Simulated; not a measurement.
# Where in k electrons pass: Re(0001) / 1 x (1 Ru(0001), 1 Re(0001)) / Re(0001)

Electrons pass Re(0001) / 1 x (1 Ru(0001), 1 Re(0001)) / Re(0001) along the stacking direction (PBE). Each point is one wave vector in the plane, which is kept on the way through; one spin is counted, at 0.01 eV from the Fermi level. The mesh has 30 × 30 points. All parts share one lattice in the plane, so those that would have another are stretched or squeezed there. The atoms stand where they were built, without relaxation. Spin–orbit coupling is left out.

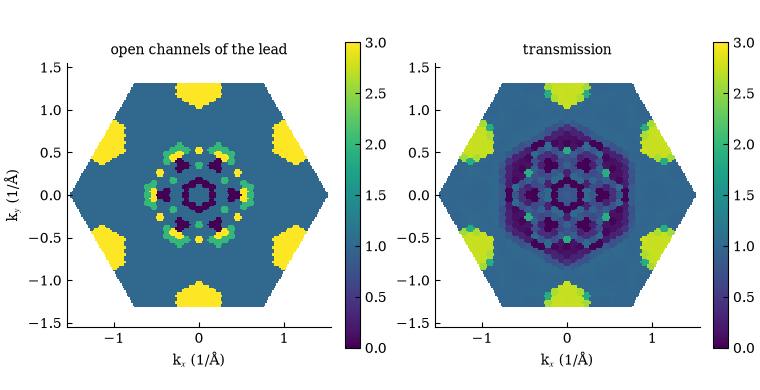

Averaged over the zone the lead offers 1.29 channels a cell and 1.0 pass, 79 %. Over 3 % of the zone the lead has no channel at this energy, so nothing can pass there.

Unless a measurement is named, the values are calculated.

Cost of the run (SCF and transmission, PBE, Re9Ru, 10 atoms, k-mesh 16×16×2, cutoff 420 eV): 99 s of wall time on 4 threads of Intel Xeon 6975P-C (Granite Rapids), shared host.
